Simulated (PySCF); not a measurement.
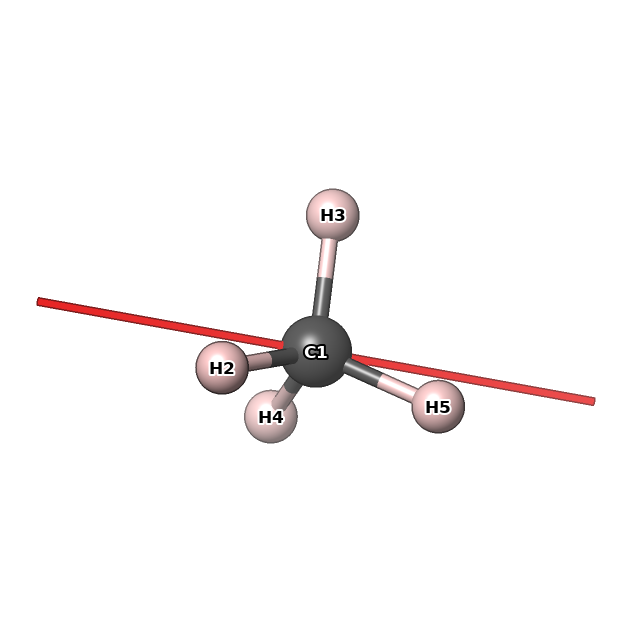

A line through the centre of mass is drawn in. Atoms fade into the background with distance from the viewer. The computed structure is the end point of a PBE0-D4/def2-TZVP optimisation. No frequency run is at hand to confirm it as a minimum.

Q: Is the line a proper rotation axis of the structure, and of what order?

A: No. The point group is Td, with 4 C3 axes, 3 C2 axes, 3 S4 axes and 6 mirror planes, and this line isn't one of its proper axes.

Run time: the PBE0-D4/def2-TZVP relaxation behind this (5 atoms in its input) took 4.6 s (wall time) on 4 threads of Arm Neoverse V2. The host was shared, so the time is rough.
